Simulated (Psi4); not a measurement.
# C4H10Zn (diethylzinc (DEZ)): r2SCAN/6-31G(d) (spherical functions)

What is the vertical ionisation energy of C4H10Zn (diethylzinc (DEZ)) at r2SCAN/6-31G* (spherical functions)? The job is set up through a Python script.

The results are computed with Psi4 1.11.

## Step 1: The system as given

The species is C4H10Zn (15 atoms), meant as a singlet with charge 0. As SMILES, `CC[Zn]CC`. The shape is that of a PBE0-D4/def2-TZVP optimisation.

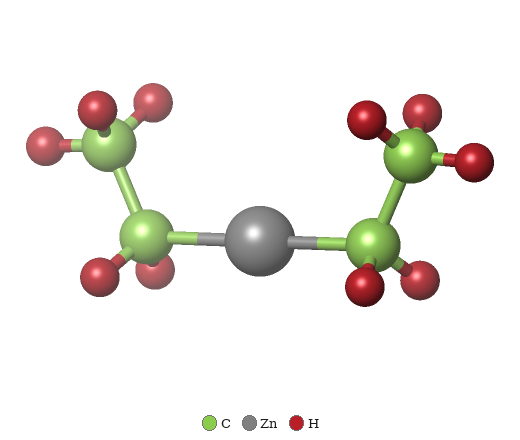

Viewed from a chosen angle; carbon green, zinc grey, hydrogen red.

## Step 2: The energy at r2SCAN/6-31G(d) (spherical functions)

Input file run.py:

```python
import psi4

psi4.set_memory('1600 MB')
psi4.set_num_threads(1)
psi4.set_output_file('run.log', False)

m = psi4.geometry("""
0 1
C      0.235270     1.980200     1.807360
C      1.039000     0.686130     1.679060
Zn     0.521310    -0.479880     0.193880
C      0.000380    -1.642790    -1.292580
C     -1.157340    -1.131600    -2.150140
H     -0.830540     1.786550     1.957870
H      0.570280     2.589730     2.654020
H      0.320050     2.604740     0.913570
H      0.961770     0.105170     2.605510
H      2.104800     0.917890     1.568710
H     -0.247790    -2.627070    -0.878570
H      0.885570    -1.805020    -1.918630
H     -0.929610    -0.166540    -2.611560
H     -1.402420    -1.823120    -2.963990
H     -2.070730    -0.994400    -1.564490
symmetry c1
no_reorient
no_com
""")

psi4.set_options({
    'basis': '6-31G*',
    'puream': True,
    'e_convergence': 1e-09,
    'd_convergence': 1e-08,
    'scf_type': 'pk',
    'dft_radial_points': 99,
    'dft_spherical_points': 590,
})

E, wfn = psi4.energy('r2scan', molecule=m, return_wfn=True)
psi4.oeprop(wfn, 'QUADRUPOLE', 'LOWDIN_CHARGES', 'MULLIKEN_CHARGES')
print('E =', round(E, 9))
for k, v in sorted(psi4.core.scalar_variables().items()):
    print(f'{k:45s} {v:18.10f}')
```

The run is started by

```
$ python run.py
```

run.log:

```text
h
    h
    h

    -----------------------------------------------------------------------

    Memory:     1.5 GiB
    Threads:    1
                ecpint, einsums, f̶o̶r̶t̶e̶, gauxc, gcp, g̶d̶m̶a̶, geometric, g̶p̶u̶_̶d̶f̶c̶c̶,
                i̶n̶t̶e̶g̶r̶a̶t̶o̶r̶x̶x̶, i̶p̶i̶, libefp, m̶d̶i̶, m̶p̶2̶d̶, m̶r̶c̶c̶, ooo,
                o̶p̶e̶n̶f̶e̶r̶m̶i̶o̶n̶p̶s̶i̶4̶, pcmsolver, p̶s̶i̶4̶f̶o̶c̶k̶c̶i̶, p̶s̶i̶x̶a̶s̶,
                p̶y̶e̶i̶n̶s̶u̶m̶s̶, r̶e̶s̶p̶, s̶i̶m̶i̶n̶t̶, s̶n̶s̶m̶p̶2̶,
                v̶2̶r̶d̶m̶_̶c̶a̶s̶s̶c̶f̶

   => Loading Basis Set <=

    Name: 6-31G*
    Role: ORBITAL
    Keyword: BASIS

         ---------------------------------------------------------
                                   SCF
                              RKS Reference
                        1 Threads,   1525 MiB Core
         ---------------------------------------------------------

  ==> Geometry <==

    Molecular point group: c1
    Full point group: C1

    Geometry (in Angstrom), charge = 0, multiplicity = 1:

       Center              X                  Y                   Z               Mass
    ------------   -----------------  -----------------  -----------------  -----------------
         C            0.235270000000     1.980200000000     1.807360000000    12.000000000000
         C            1.039000000000     0.686130000000     1.679060000000    12.000000000000
         ZN           0.521310000000    -0.479880000000     0.193880000000    63.929142010000
         C            0.000380000000    -1.642790000000    -1.292580000000    12.000000000000
         C           -1.157340000000    -1.131600000000    -2.150140000000    12.000000000000
         H           -0.830540000000     1.786550000000     1.957870000000     1.007825032230
         H            0.570280000000     2.589730000000     2.654020000000     1.007825032230
         H            0.320050000000     2.604740000000     0.913570000000     1.007825032230
         H            0.961770000000     0.105170000000     2.605510000000     1.007825032230
         H            2.104800000000     0.917890000000     1.568710000000     1.007825032230
         H           -0.247790000000    -2.627070000000    -0.878570000000     1.007825032230
         H            0.885570000000    -1.805020000000    -1.918630000000     1.007825032230
         H           -0.929610000000    -0.166540000000    -2.611560000000     1.007825032230
         H           -1.402420000000    -1.823120000000    -2.963990000000     1.007825032230
         H           -2.070730000000    -0.994400000000    -1.564490000000     1.007825032230

  Running in c1 symmetry.

  Rotational constants: A =      0.21783  B =      0.05068  C =      0.04239 [cm^-1]
  Rotational constants: A =   6530.33091  B =   1519.33950  C =   1270.84400 [MHz]
  Nuclear repulsion =  319.733305634283340

  Charge       = 0
  Multiplicity = 1
  Electrons    = 64
  Nalpha       = 32
  Nbeta        = 32

  ==> Algorithm <==

  SCF Algorithm Type is PK.
  DIIS enabled.
  MOM disabled.
  Fractional occupation disabled.
  Guess Type is SAD.
  Energy threshold   = 1.00e-09
  Density threshold  = 1.00e-08
  Integral threshold = 1.00e-12

  ==> Primary Basis <==

  Basis Set: 6-31G*
    Blend: 6-31G*
    Number of shells: 56
    Number of basis functions: 110
    Number of Cartesian functions: 119
    Spherical Harmonics?: true
    Max angular momentum: 3

  ==> DFT Potential <==

   => LibXC <=

    Version 7.1.2

   => Composite Functional: R2SCAN <=

    r2SCAN Meta-GGA XC Functional  (0.1021/acs.jpclett.0c02405)

    Deriv               =              1
    GGA                 =           TRUE
    Meta                =           TRUE

    Exchange Hybrid     =          FALSE
    MP2 Hybrid          =          FALSE

   => Exchange Functionals <=

    1.0000   XC_MGGA_X_R2SCAN

   => Correlation Functionals <=

    1.0000   XC_MGGA_C_R2SCAN

   => LibXC Density Thresholds  <==

    XC_MGGA_C_R2SCAN:  1.00E-15
    XC_MGGA_X_R2SCAN:  1.00E-11

   => Molecular Quadrature <=

    Radial Scheme          =       TREUTLER
    Pruning Scheme         =           NONE
    Nuclear Scheme         =       TREUTLER

    Blocking Scheme        =         OCTREE
    BS radius alpha        =              1
    Pruning alpha          =              1
    Radial Points          =             99
    Spherical Points       =            590
    Total Points           =         824180
    Total Blocks           =           5644
    Max Points             =            256
    Max Functions          =            106
    Weights Tolerance      =       1.00E-15

  ==> Integral Setup <==

  Using in-core PK algorithm.
   Calculation information:
      Number of atoms:                  15
      Number of AO shells:              56
      Number of primitives:            143
      Number of atomic orbitals:       119
      Number of basis functions:       110

      Integral cutoff                 1.00e-12
      Number of threads:                 1

  Performing in-core PK
  Using 37277130 doubles for integral storage.
  We computed 979971 shell quartets total.
  Whereas there are 1274406 unique shell quartets.

  ==> DiskJK: Disk-Based J/K Matrices <==

    J tasked:                  Yes
    K tasked:                   No
    wK tasked:                  No
    Memory [MiB]:             1117
    Schwarz Cutoff:          1E-12

  Cached 0.6% of DFT collocation blocks in 0.027 [GiB].

  Minimum eigenvalue in the overlap matrix is 7.5091466170E-03.
  Reciprocal condition number of the overlap matrix is 1.3433710902E-03.
    Using symmetric orthogonalization.

  ==> Pre-Iterations <==

  SCF Guess: Superposition of Atomic Densities via on-the-fly atomic UHF (no occupation information).

   -------------------------
    Irrep   Nso     Nmo
   -------------------------
     A        110     110
   -------------------------
    Total     110     110
   -------------------------

  ==> Iterations <==

                        Total Energy        Delta E     RMS |[F,P]|

   @RKS iter SAD: -1933.98172097932888   -1.93398e+03   0.00000e+00
   @RKS iter   1: -1934.86494066570663   -8.83220e-01   2.78429e-02 ADIIS/DIIS
   @RKS iter   2: -1891.16095082247421    4.37040e+01   5.89837e-02 ADIIS/DIIS
   @RKS iter   3: -1936.83489862980718   -4.56739e+01   8.07902e-03 ADIIS/DIIS
   @RKS iter   4: -1936.98569587727252   -1.50797e-01   7.66848e-03 ADIIS/DIIS
   @RKS iter   5: -1937.35309468155060   -3.67399e-01   1.47572e-03 ADIIS/DIIS
   @RKS iter   6: -1937.36030051168450   -7.20583e-03   2.95656e-04 ADIIS/DIIS
   @RKS iter   7: -1937.36075597572471   -4.55464e-04   9.81593e-05 DIIS
   @RKS iter   8: -1937.36080888639481   -5.29107e-05   3.05486e-05 DIIS
   @RKS iter   9: -1937.36081408525524   -5.19886e-06   5.37165e-06 DIIS
   @RKS iter  10: -1937.36081422941675   -1.44162e-07   1.20235e-06 DIIS
   @RKS iter  11: -1937.36081423851442   -9.09768e-09   1.43151e-07 DIIS
   @RKS iter  12: -1937.36081423861197   -9.75433e-11   1.64391e-08 DIIS
   @RKS iter  13: -1937.36081423860946    2.50111e-12   1.26703e-08 DIIS
   @RKS iter  14: -1937.36081423861265   -3.18323e-12   1.47264e-09 DIIS
  Energy and wave function converged.

  ==> Post-Iterations <==

   Electrons on quadrature grid:
      Ntotal   =   63.9999984182 ; deviation = -1.582e-06

    Orbital Energies [Eh]
    ---------------------

    Doubly Occupied:

       1A   -346.697076     2A    -42.043607     3A    -36.998840
       4A    -36.998248     5A    -36.997928     6A    -10.020818
       7A    -10.020817     8A    -10.009374     9A    -10.009356
      10A     -4.742003    11A     -3.116255    12A     -3.115553
      13A     -3.113545    14A     -0.700075    15A     -0.697415
      16A     -0.563549    17A     -0.556789    18A     -0.401751
      19A     -0.399512    20A     -0.391343    21A     -0.384588
      22A     -0.365937    23A     -0.365297    24A     -0.359370
      25A     -0.358854    26A     -0.358574    27A     -0.323427
      28A     -0.311504    29A     -0.300005    30A     -0.292233
      31A     -0.247716    32A     -0.197442

    Virtual:

      33A     -0.009106    34A     -0.002396    35A      0.014859
      36A      0.087752    37A      0.135202    38A      0.135413
      39A      0.152846    40A      0.155331    41A      0.162164
      42A      0.176600    43A      0.194928    44A      0.194997
      45A      0.196987    46A      0.228012    47A      0.231610
      48A      0.241764    49A      0.267262    50A      0.289277
      51A      0.340655    52A      0.485547    53A      0.550279
      54A      0.553781    55A      0.572939    56A      0.588647
      57A      0.599315    58A      0.647714    59A      0.664785
      60A      0.677353    61A      0.690905    62A      0.715803
      63A      0.787353    64A      0.807483    65A      0.910595
      66A      0.926763    67A      0.930372    68A      0.933786
      69A      0.935157    70A      0.936006    71A      0.977143
      72A      0.990244    73A      1.015684    74A      1.097394
      75A      1.131192    76A      1.210060    77A      1.392263
      78A      1.496448    79A      1.520515    80A      1.522707
      81A      1.532580    82A      1.661646    83A      1.750180
      84A      1.875354    85A      1.956998    86A      1.975769
      87A      2.011306    88A      2.013562    89A      2.016591
      90A      2.047791    91A      2.059153    92A      2.083814
      93A      2.205125    94A      2.220631    95A      2.279996
      96A      2.299664    97A      2.303872    98A      2.340575
      99A      2.363164   100A      2.365823   101A      2.371966
     102A      2.388501   103A      2.413761   104A      2.445964
     105A      2.553267   106A      2.579837   107A      2.647020
     108A      2.711179   109A      2.786203   110A      2.970049

    Final Occupation by Irrep:
              A
    DOCC [    32 ]
    NA   [    32 ]
    NB   [    32 ]

  @RKS Final Energy: -1937.36081423861265

   => Energetics <=

    Nuclear Repulsion Energy =            319.7333056342833402
    One-Electron Energy =               -3330.6193588304181503
    Two-Electron Energy =                1170.0356896127432265
    DFT Exchange-Correlation Energy =     -96.5104506552208647
    Empirical Dispersion Energy =           0.0000000000000000
    VV10 Nonlocal Energy =                  0.0000000000000000
    Total Energy =                      -1937.3608142386126474

Computation Completed

Properties will be evaluated at   0.000000,   0.000000,   0.000000 [a0]

Properties computed using the SCF density matrix

 Multipole Moments:

 ------------------------------------------------------------------------------------
     Multipole            Electronic (a.u.)      Nuclear  (a.u.)        Total (a.u.)
 ------------------------------------------------------------------------------------

 L = 1.  Multiply by 2.5417464519 to convert [e a0] to [Debye]
 Dipole X            :        -29.6239165           29.6772795            0.0533630
 Dipole Y            :         27.2703977          -27.3194493           -0.0490516
 Dipole Z            :        -11.0181787           11.0379659            0.0197872
 Magnitude           :                                                    0.0751346

 ------------------------------------------------------------------------------------

	total time  =         62 seconds =       1.03 minutes

Properties will be evaluated at   0.000000,   0.000000,   0.000000 [a0]
OEProp: No title given, name of density matrix used for the following properties is 'SCF density'

 Multipole Moments:

 ------------------------------------------------------------------------------------
     Multipole            Electronic (a.u.)      Nuclear  (a.u.)        Total (a.u.)
 ------------------------------------------------------------------------------------

 L = 1.  Multiply by 2.5417464519 to convert [e a0] to [Debye]
 Dipole X            :        -29.6239165           29.6772795            0.0533630
 Dipole Y            :         27.2703977          -27.3194493           -0.0490516
 Dipole Z            :        -11.0181787           11.0379659            0.0197872
 Magnitude           :                                                    0.0751346

 L = 2.  Multiply by 1.3450342976 to convert [e a0^2] to [Debye ang]
 Quadrupole XX       :       -164.4837031          133.6861095          -30.7975935
 Quadrupole XY       :        -50.8007937           50.3692610           -0.4315326
 Quadrupole XZ       :       -162.7871568          161.8004006           -0.9867562
 Quadrupole YY       :       -350.4364991          318.4413187          -31.9951804
 Quadrupole YZ       :       -289.5781886          287.6997332           -1.8784554
 Quadrupole ZZ       :       -457.2668100          424.5031477          -32.7636624
 Traceless XX        :        159.5786343         -158.5240824            1.0545519
 Traceless YY        :        -26.3741617           26.2311267           -0.1430350
 Traceless ZZ        :       -133.2044726          132.2929557           -0.9115169

 ------------------------------------------------------------------------------------
  Mulliken Charges: (a.u.)
   Center  Symbol    Alpha    Beta     Spin     Total
       1     C     3.25006  3.25006  0.00000 -0.50013
       2     C     3.31894  3.31894  0.00000 -0.63789
       3    ZN    14.72380 14.72380  0.00000  0.55241
       4     C     3.31895  3.31895  0.00000 -0.63789
       5     C     3.25006  3.25006  0.00000 -0.50013
       6     H     0.41501  0.41501  0.00000  0.16998
       7     H     0.41663  0.41663  0.00000  0.16674
       8     H     0.41502  0.41502  0.00000  0.16996
       9     H     0.41122  0.41122  0.00000  0.17757
      10     H     0.41121  0.41121  0.00000  0.17757
      11     H     0.41121  0.41121  0.00000  0.17758
      12     H     0.41122  0.41122  0.00000  0.17756
      13     H     0.41502  0.41502  0.00000  0.16997
      14     H     0.41663  0.41663  0.00000  0.16673
      15     H     0.41501  0.41501  0.00000  0.16997

   Total alpha = 32.00000, Total beta = 32.00000, Total charge =  0.00000

  Lowdin Charges: (a.u.)
   Center  Symbol    Alpha    Beta     Spin     Total
       1     C     3.19101  3.19101  0.00000 -0.38202
       2     C     3.25022  3.25022  0.00000 -0.50045
       3    ZN    14.80538 14.80538  0.00000  0.38924
       4     C     3.25022  3.25022  0.00000 -0.50045
       5     C     3.19101  3.19101  0.00000 -0.38201
       6     H     0.43352  0.43352  0.00000  0.13296
       7     H     0.43695  0.43695  0.00000  0.12610
       8     H     0.43352  0.43352  0.00000  0.13295
       9     H     0.42604  0.42604  0.00000  0.14791
      10     H     0.42604  0.42604  0.00000  0.14792
      11     H     0.42604  0.42604  0.00000  0.14792
      12     H     0.42604  0.42604  0.00000  0.14791
      13     H     0.43352  0.43352  0.00000  0.13296
      14     H     0.43695  0.43695  0.00000  0.12610
      15     H     0.43352  0.43352  0.00000  0.13296

  Total alpha = 32.00000, Total beta = 32.00000, Total charge =  0.00000
```

The script printed:

```text
E = -1937.360814239
CURRENT ENERGY                                  -1937.3608142386
CURRENT REFERENCE ENERGY                        -1937.3608142386
DD SOLVATION ENERGY                                 0.0000000000
DFT FUNCTIONAL TOTAL ENERGY                     -1937.3608142386
DFT TOTAL ENERGY                                -1937.3608142386
DFT VV10 ENERGY                                     0.0000000000
DFT XC ENERGY                                     -96.5104506552
GRID ELECTRONS ALPHA                               31.9999992091
GRID ELECTRONS BETA                                31.9999992091
GRID ELECTRONS TOTAL                               63.9999984182
NUCLEAR REPULSION ENERGY                          319.7333056343
ONE-ELECTRON ENERGY                             -3330.6193588304
PCM POLARIZATION ENERGY                             0.0000000000
PE ENERGY                                           0.0000000000
SCF ITERATION ENERGY                            -1937.3608142386
SCF ITERATIONS                                     14.0000000000
SCF TOTAL ENERGY                                -1937.3608142386
TWO-ELECTRON ENERGY                              1170.0356896127
XC GRID RADIAL POINTS                              99.0000000000
XC GRID SPHERICAL POINTS                          590.0000000000
XC GRID TOTAL POINTS                           824180.0000000000
```

Wall time 62 s (1 thread of Intel Xeon 6975P-C (Granite Rapids), shared host); peak memory 0.61 GiB.

(Continued in part 2 of 2.)
